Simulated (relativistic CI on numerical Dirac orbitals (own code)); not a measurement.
```
atom Tc  Z=43  charge=4  electrons=39
nucleus A=97  rms_radius_fm=4.4112
hamiltonian dirac-coulomb  breit=on  qed=on  c_scale=1
orbitals kli  potential=per-configuration
slater_scale 1
correlation none
mixing on
configurations
  [Kr] 4d3
  [Ne] 3s2 3p5 3d10 4s2 4p6 4d4
end
absorption M2,3 T=300 lorentz=2 gauss=0.4
crystal_field Oh 10Dq=34600
```

Multiplet model: relativistic Dirac–Coulomb–Breit theory, one configuration a step, Slater integrals scaled by 1, 300 K, Voigt broadening (Lorentzian 2 eV, Gaussian 0.4 eV full widths), computed with a radial Dirac CI code.

The M₂,₃ X-ray absorption spectrum that results:

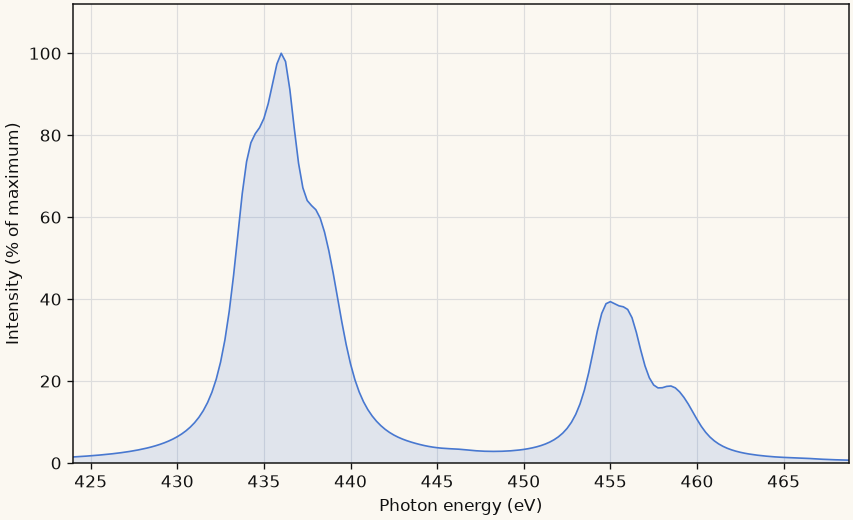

The main maxima lie at 436.0 eV (100) and 455.0 eV (39), heights in % of the largest; the centroid is at 441.5 eV. The lower edge holds 0.73 of the intensity (branching ratio, edges parted at 448 eV, split at the minimum of the curve and uncertain by about 0.02), and the core spin-orbit splitting of the orbitals is 20.2 eV. The ground state has S = 1.50.

Known limits: free-ion energies, so absolute edge positions are off by a few eV from solids.
